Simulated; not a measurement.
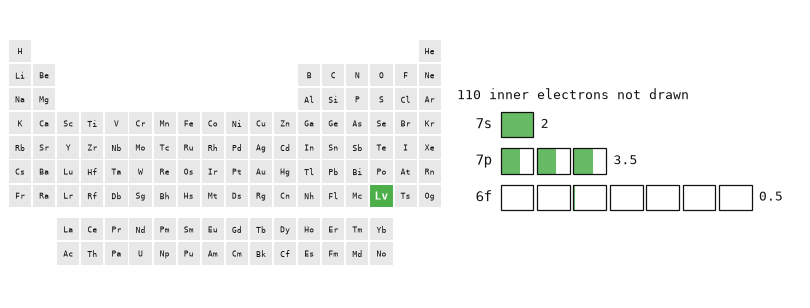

Fig. 1: Left, the place of livermorium in the periodic table; right, the outer shells as the input fills them: a box for each of the 2l + 1 orbitals, shaded by the share of the shell that is filled, with the electron count at the right.

**Run report: Lv, atomic calculation**

System: Lv, configuration [Rn] 5f14 6d10 7s2 7p3.5 6f0.5.
Method: scalar-relativistic Kohn-Sham, B86b exchange with PBE correlation, spin-polarised, spherical densities, point nucleus (a radial solver).

Input file:
```
Z 116
configuration [Rn] 5f14 6d10 7s2 7p3.5 6f0.5
relativity scalar-relativistic
functional b86_mgc,pbe
spin polarised
nucleus point
c 137.035999084
```

Energies in input and log are in hartree, lengths in bohr.

Hardware: 1 CPU thread, shared host.

The program's output:
```
1s      1   1.0000       -7888.78277926
2s      1   1.0000       -1638.13690871
2p      1   3.0000       -1179.86469690
3s      1   1.0000        -442.78499820
3p      1   3.0000        -321.54822532
3d      1   5.0000        -256.70000832
4s      1   1.0000        -129.17972073
4p      1   3.0000         -90.18667064
4d      1   5.0000         -65.55957872
4f      1   7.0000         -43.40126651
5s      1   1.0000         -35.10642434
5p      1   3.0000         -22.06183655
5d      1   5.0000         -12.96286781
5f      1   7.0000          -4.72985930
6s      1   1.0000          -7.26011936
6p      1   3.0000          -3.57762998
6d      1   5.0000          -1.08575159
7s      1   1.0000          -0.93734790
7p      1   3.0000          -0.31181200
6f      1   0.5000          -0.01158392
1s      2   1.0000       -7888.78189906
2s      2   1.0000       -1638.13651826
2p      2   3.0000       -1179.86413057
3s      2   1.0000        -442.78446926
3p      2   3.0000        -321.54771939
3d      2   5.0000        -256.69957208
4s      2   1.0000        -129.17904313
4p      2   3.0000         -90.18597832
4d      2   5.0000         -65.55886072
4f      2   7.0000         -43.40058324
5s      2   1.0000         -35.10510799
5p      2   3.0000         -22.06067198
5d      2   5.0000         -12.96140033
5f      2   7.0000          -4.72782307
6s      2   1.0000          -7.25668259
6p      2   3.0000          -3.57456333
6d      2   5.0000          -1.07404992
7s      2   1.0000          -0.90181266
7p      2   0.5000          -0.25773600
6f      2   0.0000          -0.03492396
Etot -51909.783684978756
Ekin 73401.85699125813
Encl -142684.09085386494
Eh 18110.130334851194
Exc -737.68015722314
err 0.0004879771465279856
it 170
```

What the run reported:

| quantity | value |
| --- | --- |
| outcome | not converged |
| total energy | −51909.7837 hartree |
| kinetic energy | 73401.8570 hartree |
| electron–nucleus energy | −142684.0909 hartree |
| Hartree energy | 18110.1303 hartree |
| exchange–correlation energy | −737.680157 hartree |
| SCF iterations | 170 |
| wall time | 4.8 s |

What went wrong:

The run did not meet its convergence test in 170 iterations, so its last values are not results.
